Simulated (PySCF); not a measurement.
# C₂H₁₁NOSi₂ (SMILES CN[SiH2]C[SiH2]O): what the fields show

The calculation's input:

```
{"job": {"kind": "nmr", "xc": "PBE0", "basis": "pcSseg-1"}, "charge": 0, "multiplicity": 1}
C      1.817196     0.066366     1.117780
N      1.344243     0.562554    -0.160049
Si     0.531398    -0.477527    -1.293993
C     -1.088366    -1.028527    -0.481179
Si    -2.147181     0.416714     0.174055
O     -1.198204     1.499850     0.919070
H      2.035628     0.901326     1.786647
H      1.037466    -0.543195     1.568874
H      2.721309    -0.545820     1.025286
H      2.023618     1.192178    -0.563577
H      0.325772     0.405892    -2.443954
H      1.323342    -1.654337    -1.698865
H     -0.869999    -1.713257     0.338805
H     -1.663776    -1.607079    -1.200591
H     -2.841971     1.046393    -0.953863
H     -3.084423    -0.030623     1.203453
H     -0.273052     1.521122     0.652192
```

Launched as:

```sh
OMP_NUM_THREADS=1 python probes_run.py task.json out
```

Geometry: GFN2-xTB.

Computed with PBE0/pcSseg-1, SCF density, gas phase, non-relativistic in PySCF 2.14.0.

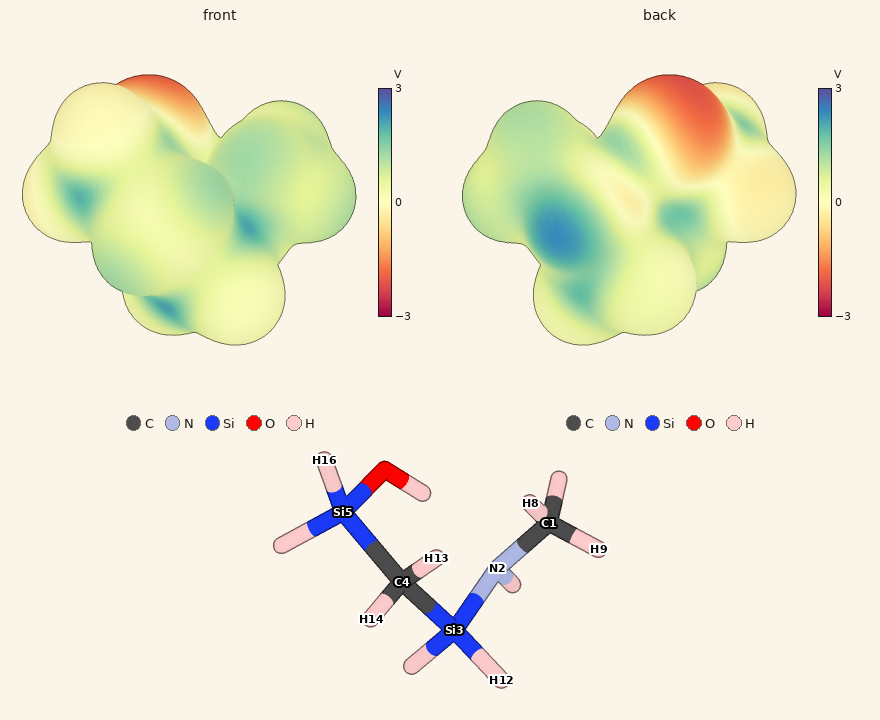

Figure 1. The electrostatic potential painted on the density surface at 0.004 e/bohr³, seen from the front and from behind; the colour scale runs from red (negative) to blue (positive). The bare structure is drawn below in the same view.

Q: Where is the surface potential most negative and most positive?

A: The most negative region (about −2.1 V, or −48 kcal/mol for a unit charge) lies over O6, the most positive (about +2.3 V, or +53 kcal/mol for a unit charge) over H10. O6 is a likely acceptor of a hydrogen bond.

Q: How polar is the molecule by this calculation?

A: Its dipole moment is 2.84 D.

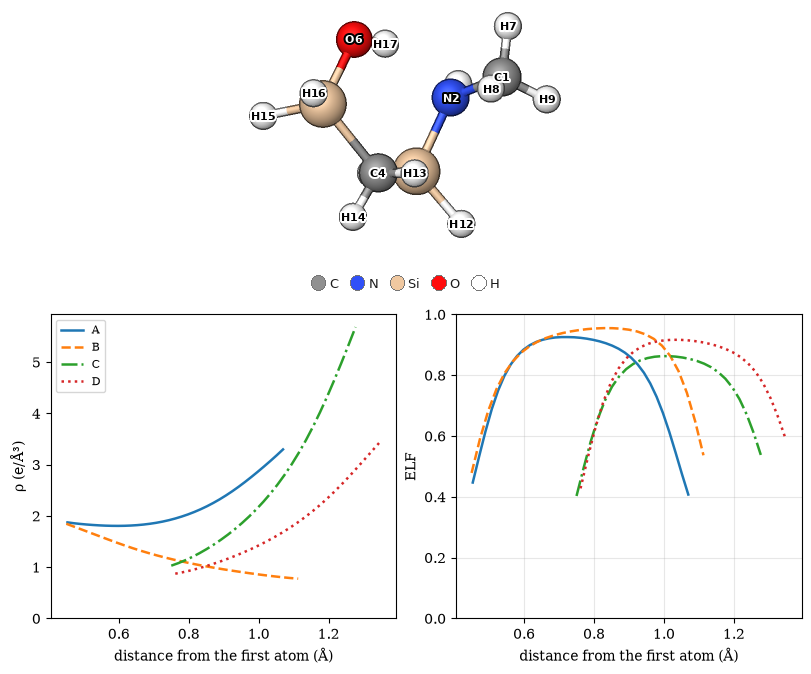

Figure 2. Electron density and ELF along straight lines between neighbouring atoms. The curves leave out the atomic cores. The structure is drawn too.

Q: Which curve belongs to which contact (C–N, C–Si, Si–N and Si–O)? The first atom named is at distance zero.

A: Curve A: C–N (1.45 Å): ρ at the midpoint is about 1.9 e/Å³; the ELF peaks at about 0.95 between the atoms (a covalent bond). Curve B: C–Si (1.89 Å): the density is about 0.91 e/Å³ at the midpoint; the ELF peaks at about 0.95 between the atoms (a shared electron pair). Curve C: Si–O (1.62 Å): ρ at the midpoint is about 1.2 e/Å³; the ELF peaks at about 0.85 between the atoms, as expected for a polar covalent bond. Curve D: Si–N (1.74 Å): ρ is about 1.1 e/Å³ halfway; the ELF peaks at about 0.90 between the atoms: a shared but strongly polarised pair.

The PBE0/pcSseg-1 NMR shielding run behind this (17 atoms in its input) took 49 s (wall time) on one thread of Arm Neoverse N1, with a peak memory of 0.78 GiB. The host was shared, so the time is rough.
